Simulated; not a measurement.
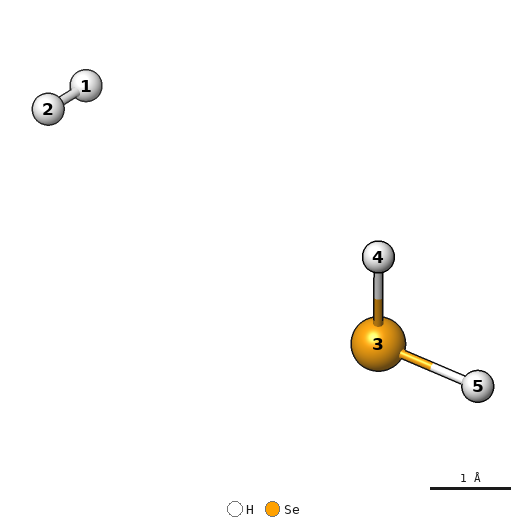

(Drawn from a calculation with the program.)

Geometry: a pair of rigid molecules at a changed separation.

What is the geometry at Se3?

Se3 has 2 neighbours (H4 at 1.47, H5 at 1.47 Å); the arrangement is bent.

Cost: the PBE-D4/def2-TZVPPD run behind this (5 atoms in its input) needed 0.65 s on 2 threads (processor not recorded). The program was a development build.
